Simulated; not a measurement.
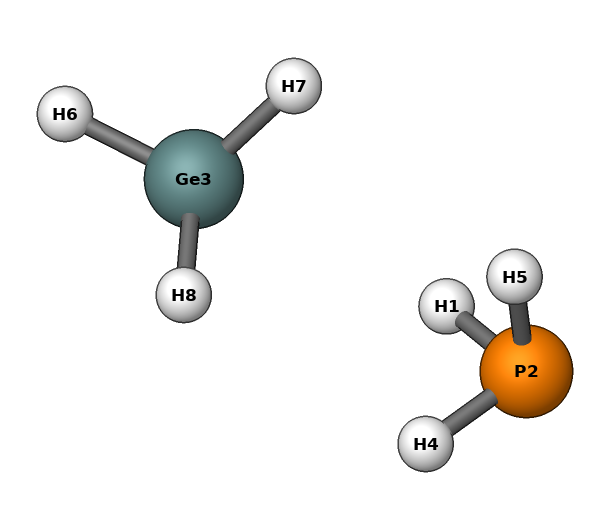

The questions are on Mulliken charges. The species is neutral and a spin doublet. The geometry was computed by an optimisation with PBE0-D4/def2-TZVP. No frequency run is at hand to confirm it as a minimum. Method: UKS PBE0-D4/def2-TZVP.

List the Mulliken charges.

```
atom  value (e)
  H1       0.09
  P2      −0.25
 Ge3      −0.09
  H4       0.09
  H5       0.09
  H6       0.02
  H7       0.02
  H8       0.02
```

Mulliken values depend strongly on the basis set and can even reverse the polarity of a bond.

Cost: the PBE0-D4/def2-TZVP run behind this (8 atoms in its input) needed 2 min (wall time) on 4 threads of Intel Xeon at 2.5 GHz. The host was shared with other jobs. The program was a development build.
